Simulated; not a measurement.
# LaBi (rocksalt type): Wannier runs under varied settings

Aim: run 3 Wannier inputs for LaBi (rocksalt type) as typed, and read from each log whether it ends well.

Method: plane waves, PAW; the settings change from run to run, as each input shows.

1 further run of the same task is left out (it didn't finish). Runs told in other sessions of the task aren't counted.

## 1. The structure to begin with

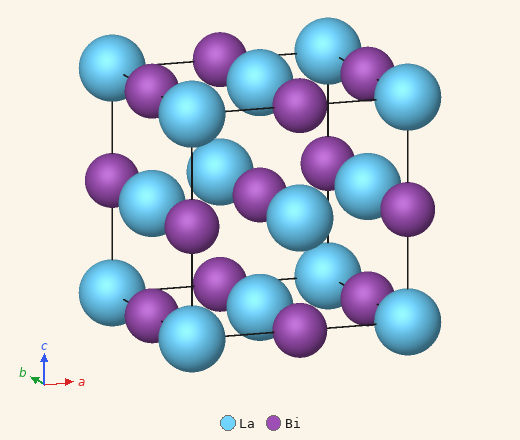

Start, viewed slightly off an axis; lanthanum blue, bismuth purple. Atoms on the faces are drawn again on the opposite ones. The cell drawn here is the conventional one.

As a file:

```
La Bi
1.0
     0.00000    3.32998    3.32998
     3.32998    0.00000    3.32998
     3.32998    3.32998    0.00000
La Bi
1 1
Direct
  0.00000 0.00000 0.00000
  0.50000 0.50000 0.50000
```

The cell was relaxed beforehand with r2SCAN; those runs aren't shown. No run includes spin-orbit coupling, which matters for Bi, La.

## 2. Run 1

File input.yaml:

```yaml
crystal:
  lattice:
    - [0.0, 3.3299842828, 3.3299842828]
    - [3.3299842828, 0.0, 3.3299842828]
    - [3.3299842828, 3.3299842828, 0.0]
  atoms:
    - { symbol: La, position: [0.0, 0.0, 0.0] }
    - { symbol: Bi, position: [0.5, 0.5, 0.5] }
kpoints:
  mp_grid: { grid: [6, 6, 6] }
  band_path:
    path:
      - [[0.0, 0.0, 0.0], [0.5, -7.65074486871e-36, 0.5], [0.625, 0.25, 0.625]]
      - [[0.375, 0.375, 0.75], [0.0, 0.0, 0.0], [0.5, 0.5, 0.5], [0.5, 0.25, 0.75], [0.5, -7.65074486871e-36, 0.5]]
    npoints: 10
hamiltonian:
  xc: pbe
scf:
  occupations: { method: fermi_dirac, width: 0.02 }
  n_extra_bands: 6
output:
  forces: false
  stress: false
  eigenvalues: true
  wannier:
    kmesh: [4, 4, 4]
    projections: [{ species: Bi, l: p, shell: 6 }]
    minimise: true
    write_hr: true
    conv_tol: 1.0e-08
    max_iter: 1000
    stability_check: false
  write_density: true
  write_potential: true
  elf: true
  volumetric_format: npy
```

Command:

```console
$ dft run input.yaml --threads 4 --pin off --max-ram 3686MiB --backend cpu --events-out ev --progress --plain --runs-dir out
```

The log of the run:

```text
Warning: RAYON_NUM_THREADS=4 ignored (pool sized by the plan → 4); use --threads N
La: projections on atomic orbitals take those of the free atom [Kr 4d10] 4f0 5s2 5p6 5d1 6s2, of charge +0.00 (hamiltonian.pseudopotentials.projection_atoms); the dataset's partial waves leave at most 1.9e-5 of an orbital's norm unspanned inside its sphere
scf.n_extra_bands = 6 over 13 filled bands (N_el = 26.0): the run solves 19 bands
Engine: dft, aarch64-unknown-linux-gnu
Pseudopotentials: kind: paw
Pseudopotential: La, paw, valence charge 11, recommended cutoff 420 eV (normal), La.paw
Pseudopotential: Bi, paw, valence charge 15, recommended cutoff 420 eV (normal), Bi.paw
Functional definition: PBE
  parameter kappa = 0.804
  parameter beta = 0.06672455060314922
  exchange = pbe_x(kappa = kappa, mu = beta*pi^2/3)
  correlation = pbe_c(beta = beta)
Crystal: 2 atoms, lattice volume = 73.851 Å³
Basis set: ecut = 420 eV, 1459 PW (Γ)
Bands: 19, of which v1, the nominal top of the filled ones, is band 13 counted from 1 (12 counted from 0)
Symmetry: 48 space group operations
Space group: Fm-3m (ITA 225), of the structure as read, at distance tolerance 4.2e-5 Å
k-points: 16 of 216
Non-local potential: La, projectors of the file, l = 0: 3, l = 1: 2, l = 2: 2, l = 3: 3
Non-local potential: Bi, projectors of the file, l = 0: 2, l = 1: 2, l = 2: 2, l = 3: 2
PAW form: soft (Blöchl's): semilocal exchange-correlation on the pseudo side does not see the compensation charge
PAW one-centre angular grid: La, 590 points (default); XC on 64 Gauss nodes
PAW one-centre angular grid: Bi, 590 points (default); XC on 64 Gauss nodes
Initial density: superposition of atomic densities (neutral atoms: chi_scale 0, normalization atom), corrected by the library's trained network
Initial wavefunctions: pseudopotential atomic-orbital guess
Functional: x = pbe(κ = 0.804, μ = 0.2195149727645171), c = pbe(β = 0.06672455060314922)
SCF iter   1: F=—  HF=-18648.770781 eV  |F-HF|=—  |Δ(HF+E_count)|=         —  Δρ=1.10e-3  dr2=1.69e-3  ethr=1.77e-3  ⟨swp⟩=5.1  Hψ=1293  notcnv=0
preconditioner: auto → none  [insulator: Δε(μ)=0.242 eV  Ē_g=5.296 eV  σ=0.020 eV  W_gap=1.00  n_scr=14 (ndim 8)  ℏωp=12.2 eV  f_vac=0.000  D(μ)=0.02/eV (n_scr^D=0)  ε∞_Penn≈6.3]
SCF iter   2: F=—  HF=-18648.771030 eV  |F-HF|=—  |Δ(HF+E_count)|=   2.48e-4  Δρ=6.76e-4  dr2=6.81e-4  ethr=6.49e-6  ⟨swp⟩=2.8  Hψ=757  notcnv=0  defer=20
SCF iter   3: F=—  HF=-18648.770884 eV  |F-HF|=—  |Δ(HF+E_count)|=   1.45e-4  Δρ=3.03e-4  dr2=4.17e-5  ethr=2.62e-6  ⟨swp⟩=2.9  Hψ=558  notcnv=0  defer=20
SCF iter   4: F=—  HF=-18648.770966 eV  |F-HF|=—  |Δ(HF+E_count)|=   8.11e-5  Δρ=6.15e-5  dr2=4.91e-6  ethr=1.60e-7  ⟨swp⟩=2.0  Hψ=400  notcnv=0  defer=20
iter 5 did not close the SCF: its close was put off for the readings that it lacked (scf_convergence_deferred on its scf_iter line)
SCF iter   5: F=-18648.770964 eV  HF=-18648.770964 eV  |F-HF|=1.80e-7  |Δ(HF+E_count)|=   1.78e-6  Δρ=1.49e-5  dr2=8.50e-8  ethr=1.89e-8  ⟨swp⟩=2.0  Hψ=460  notcnv=0  defer=20
SCF iter   6: F=-18648.770964 eV  HF=-18648.770964 eV  |F-HF|=9.98e-9  |Δ(HF+E_count)|=   2.19e-7  Δρ=5.09e-6  dr2=2.23e-8  ethr=3.27e-10  ⟨swp⟩=4.4  Hψ=1073  notcnv=0
SCF 1 converged in 6 iterations: F = -18648.770964 eV  dr2 = 2.23e-8
NSCF: frozen V_eff on 62 k-points
NSCF: frozen V_eff on 11 k-points
the Wannier pass solved 11 of the 64 points of its mesh, and has the states at the others by symmetry: states obtained by the crystal's operations at points that were solved too leave a residual of 5.32e-13 eV (read by the count's bands and the next), within 6.67e-6 eV
SCF converged after 6 iterations
Free energy (F): -18648.770964 eV
Harris-Foulkes:  -18648.770964 eV  (|F-HF|=9.98e-9)
Internal energy: -18648.770910 eV  (E = F + TS)
E sigma→0 (E₀):  -18648.770937 eV
Entropy (-TS):   -0.000054 eV (-0.027 meV/atom)
Fermi energy:    9.692827 eV
--- Per-component energies (eV) ---
  E_band       = -156.310292
  E_kinetic    = 494.623654
  E_local      = -1982.658099  (includes V_loc(G=0)·N_el)
  E_nonlocal   = 653.355367
  E_hartree    = 659.865613
  E_xc         = -289.465686
  E_vxc        = -290.581961  (∫ρ·V_xc dr)
  E_paw        = -16080.777372  (= ΣΔE_a)
  E_vpaw       = -350.775443  (= ΣTr[D̂ρ^β])
  E_aug_tail   = -0.000435  (compensation charges beyond the density's cutoff)
  E_ewald      = -2103.713952
  E_smearing   = -0.000054  (= −TS)
  E_closure    = 0.000000  (closes the sum)
  Σ components = -18648.770964   (vs F -18648.770964, Δ=0.00e0)
--- Band table (eV; the first three rows and the last of 16) ---
  k-point 0: bands = ["-23.1044", "-11.9064", "-11.9064", "-11.8606", "-11.8606", "-11.8606", "-6.7283", "-6.7283", "-6.7283", "-0.6058", "9.9578", "9.9578", "9.9578", "10.9642", "10.9642", "10.9642", "11.3749", "11.6752", "11.6752"]
  k-point 1: bands = ["-23.1012", "-11.9102", "-11.9102", "-11.8605", "-11.8594", "-11.8594", "-6.8027", "-6.7211", "-6.7211", "-0.3886", "8.6446", "9.2649", "9.2649", "10.9438", "11.1847", "11.1847", "11.5560", "11.6261", "11.6261"]
  k-point 2: bands = ["-23.0947", "-11.9180", "-11.9180", "-11.8603", "-11.8567", "-11.8567", "-6.9426", "-6.7067", "-6.7067", "0.0740", "7.1482", "8.4607", "8.4607", "11.1156", "11.4315", "11.4315", "11.6300", "11.6300", "11.6494"]
  k-point 15: bands = ["-23.0891", "-11.9111", "-11.8979", "-11.8609", "-11.8545", "-11.8509", "-6.8826", "-6.8280", "-6.8009", "-0.0468", "8.1832", "8.3038", "8.5529", "10.8025", "11.4354", "11.5398", "11.5647", "11.6016", "11.6555"]
Wannier search: line search 1 of at most 1000: gauge-dependent spread (as the search counts it) 0.4260221 Å², largest recent change 4.1e-4 Å² against conv_tol 1.0e-8 Å², 0 stops escaped
```

Run time: 1.4 s. Hardware: 4 threads of Arm Neoverse V2, shared host; peak memory 0.34 GiB.

wannier.win names the bands that the functions span: 11-13 (counted from 1; 13 are filled by count, though the bands overlap).

The head of wannier.spreads.toml:

```toml
omega_i_ang2 = 13.084545543907215
omega_d_ang2 = 0.0000000000000000000012271847491080083
omega_od_ang2 = 0.4260220772189536
omega_total_ang2 = 13.510567621126167
least_projectability = 0.7162931643275705
b_vectors_match_mmn = true
n_iter = 6
converged = true
```

The functions (centres in Å, on-site energies from the highest level of the last filled band):

```csv
n,x,y,z,spread (Å²),on-site (eV),nearest atoms,distance (Å)
1,3.330,3.330,3.330,4.504,-1.697,Bi2,0.00
2,3.330,3.330,3.330,4.504,-1.697,Bi2,0.00
3,3.330,3.330,3.330,4.504,-1.697,Bi2,0.00
```

Along the path each interpolated band stays within 0.19, 0.20, 0.21 eV of the nearest computed level, from the lowest band up.

## 3. Run 2

Changes to input.yaml since step 2:

```diff
@@ -31,6 +31 @@
     max_iter: 1000
-    stability_check: false
-  write_density: true
-  write_potential: true
-  elf: true
-  volumetric_format: npy
```

Command:

```console
$ dft run input.yaml --threads 4 --pin off --max-ram 3686MiB --backend cpu --events-out ev --progress --plain --runs-dir out
```

The log of the run:

```text
Warning: RAYON_NUM_THREADS=4 ignored (pool sized by the plan → 4); use --threads N
La: projections on atomic orbitals take those of the free atom [Kr 4d10] 4f0 5s2 5p6 5d1 6s2, of charge +0.00 (hamiltonian.pseudopotentials.projection_atoms); the dataset's partial waves leave at most 1.9e-5 of an orbital's norm unspanned inside its sphere
scf.n_extra_bands = 6 over 13 filled bands (N_el = 26.0): the run solves 19 bands
Engine: dft, aarch64-unknown-linux-gnu
Pseudopotentials: kind: paw
Pseudopotential: La, paw, valence charge 11, recommended cutoff 420 eV (normal), La.paw
Pseudopotential: Bi, paw, valence charge 15, recommended cutoff 420 eV (normal), Bi.paw
Functional definition: PBE
  parameter kappa = 0.804
  parameter beta = 0.06672455060314922
  exchange = pbe_x(kappa = kappa, mu = beta*pi^2/3)
  correlation = pbe_c(beta = beta)
Crystal: 2 atoms, lattice volume = 73.851 Å³
Basis set: ecut = 420 eV, 1459 PW (Γ)
Bands: 19, of which v1, the nominal top of the filled ones, is band 13 counted from 1 (12 counted from 0)
Symmetry: 48 space group operations
Space group: Fm-3m (ITA 225), of the structure as read, at distance tolerance 4.2e-5 Å
k-points: 16 of 216
Non-local potential: La, projectors of the file, l = 0: 3, l = 1: 2, l = 2: 2, l = 3: 3
Non-local potential: Bi, projectors of the file, l = 0: 2, l = 1: 2, l = 2: 2, l = 3: 2
PAW form: soft (Blöchl's): semilocal exchange-correlation on the pseudo side does not see the compensation charge
PAW one-centre angular grid: La, 590 points (default); XC on 64 Gauss nodes
PAW one-centre angular grid: Bi, 590 points (default); XC on 64 Gauss nodes
Initial density: superposition of atomic densities (neutral atoms: chi_scale 0, normalization atom), corrected by the library's trained network
Initial wavefunctions: pseudopotential atomic-orbital guess
Functional: x = pbe(κ = 0.804, μ = 0.2195149727645171), c = pbe(β = 0.06672455060314922)
SCF iter   1: F=—  HF=-18648.770781 eV  |F-HF|=—  |Δ(HF+E_count)|=         —  Δρ=1.10e-3  dr2=1.69e-3  ethr=1.77e-3  ⟨swp⟩=5.1  Hψ=1293  notcnv=0
preconditioner: auto → none  [insulator: Δε(μ)=0.242 eV  Ē_g=5.296 eV  σ=0.020 eV  W_gap=1.00  n_scr=14 (ndim 8)  ℏωp=12.2 eV  f_vac=0.000  D(μ)=0.02/eV (n_scr^D=0)  ε∞_Penn≈6.3]
SCF iter   2: F=—  HF=-18648.771030 eV  |F-HF|=—  |Δ(HF+E_count)|=   2.48e-4  Δρ=6.76e-4  dr2=6.81e-4  ethr=6.49e-6  ⟨swp⟩=2.8  Hψ=757  notcnv=0  defer=20
SCF iter   3: F=—  HF=-18648.770884 eV  |F-HF|=—  |Δ(HF+E_count)|=   1.45e-4  Δρ=3.03e-4  dr2=4.17e-5  ethr=2.62e-6  ⟨swp⟩=2.9  Hψ=558  notcnv=0  defer=20
SCF iter   4: F=—  HF=-18648.770966 eV  |F-HF|=—  |Δ(HF+E_count)|=   8.11e-5  Δρ=6.15e-5  dr2=4.91e-6  ethr=1.60e-7  ⟨swp⟩=2.0  Hψ=400  notcnv=0  defer=20
iter 5 did not close the SCF: its close was put off for the readings that it lacked (scf_convergence_deferred on its scf_iter line)
SCF iter   5: F=-18648.770964 eV  HF=-18648.770964 eV  |F-HF|=1.80e-7  |Δ(HF+E_count)|=   1.78e-6  Δρ=1.49e-5  dr2=8.50e-8  ethr=1.89e-8  ⟨swp⟩=2.0  Hψ=460  notcnv=0  defer=20
SCF iter   6: F=-18648.770964 eV  HF=-18648.770964 eV  |F-HF|=9.98e-9  |Δ(HF+E_count)|=   2.19e-7  Δρ=5.09e-6  dr2=2.23e-8  ethr=3.27e-10  ⟨swp⟩=4.4  Hψ=1073  notcnv=0
SCF 1 converged in 6 iterations: F = -18648.770964 eV  dr2 = 2.23e-8
NSCF: frozen V_eff on 62 k-points
NSCF: frozen V_eff on 11 k-points
the Wannier pass solved 11 of the 64 points of its mesh, and has the states at the others by symmetry: states obtained by the crystal's operations at points that were solved too leave a residual of 5.32e-13 eV (read by the count's bands and the next), within 6.67e-6 eV
SCF converged after 6 iterations
Free energy (F): -18648.770964 eV
Harris-Foulkes:  -18648.770964 eV  (|F-HF|=9.98e-9)
Internal energy: -18648.770910 eV  (E = F + TS)
E sigma→0 (E₀):  -18648.770937 eV
Entropy (-TS):   -0.000054 eV (-0.027 meV/atom)
Fermi energy:    9.692827 eV
--- Per-component energies (eV) ---
  E_band       = -156.310292
  E_kinetic    = 494.623654
  E_local      = -1982.658099  (includes V_loc(G=0)·N_el)
  E_nonlocal   = 653.355367
  E_hartree    = 659.865613
  E_xc         = -289.465686
  E_vxc        = -290.581961  (∫ρ·V_xc dr)
  E_paw        = -16080.777372  (= ΣΔE_a)
  E_vpaw       = -350.775443  (= ΣTr[D̂ρ^β])
  E_aug_tail   = -0.000435  (compensation charges beyond the density's cutoff)
  E_ewald      = -2103.713952
  E_smearing   = -0.000054  (= −TS)
  E_closure    = 0.000000  (closes the sum)
  Σ components = -18648.770964   (vs F -18648.770964, Δ=0.00e0)
--- Band table (eV; the first three rows and the last of 16) ---
  k-point 0: bands = ["-23.1044", "-11.9064", "-11.9064", "-11.8606", "-11.8606", "-11.8606", "-6.7283", "-6.7283", "-6.7283", "-0.6058", "9.9578", "9.9578", "9.9578", "10.9642", "10.9642", "10.9642", "11.3749", "11.6752", "11.6752"]
  k-point 1: bands = ["-23.1012", "-11.9102", "-11.9102", "-11.8605", "-11.8594", "-11.8594", "-6.8027", "-6.7211", "-6.7211", "-0.3886", "8.6446", "9.2649", "9.2649", "10.9438", "11.1847", "11.1847", "11.5560", "11.6261", "11.6261"]
  k-point 2: bands = ["-23.0947", "-11.9180", "-11.9180", "-11.8603", "-11.8567", "-11.8567", "-6.9426", "-6.7067", "-6.7067", "0.0740", "7.1482", "8.4607", "8.4607", "11.1156", "11.4315", "11.4315", "11.6300", "11.6300", "11.6494"]
  k-point 15: bands = ["-23.0891", "-11.9111", "-11.8979", "-11.8609", "-11.8545", "-11.8509", "-6.8826", "-6.8280", "-6.8009", "-0.0468", "8.1832", "8.3038", "8.5529", "10.8025", "11.4354", "11.5398", "11.5647", "11.6016", "11.6555"]
Wannier search: line search 1 of at most 1000: gauge-dependent spread (as the search counts it) 0.4260221 Å², largest recent change 4.1e-4 Å² and fall left 1.2e-13 Å² against conv_tol 1.0e-8 Å², 0 stops escaped
```

It took 1.4 s on 4 threads of Arm Neoverse V2, shared host; peak memory 0.34 GiB.

wannier.win names the bands that the functions span: 11-13 (counted from 1; 13 are filled by count, though the bands overlap).

The head of wannier.spreads.toml:

```toml
omega_i_ang2 = 13.084545543907215
omega_d_ang2 = 0.000000000000000000002641613632363582
omega_od_ang2 = 0.3825609747100598
omega_total_ang2 = 13.467106518617275
least_projectability = 0.7162931643275705
b_vectors_match_mmn = true
n_iter = 29
converged = true
rejected_fitted_steps = 0
```

The functions (centres in Å, on-site energies from the highest level of the last filled band):

```csv
n,x,y,z,spread (Å²),on-site (eV),nearest atoms,distance (Å)
1,3.330,3.330,3.330,4.489,-1.697,Bi2,0.00
2,3.330,3.330,3.330,4.489,-1.697,Bi2,0.00
3,3.330,3.330,3.330,4.489,-1.697,Bi2,0.00
```

Along the path each interpolated band stays within 0.19, 0.20, 0.21 eV of the nearest computed level, from the lowest band up.

(Part 1 of 2 ends here.)
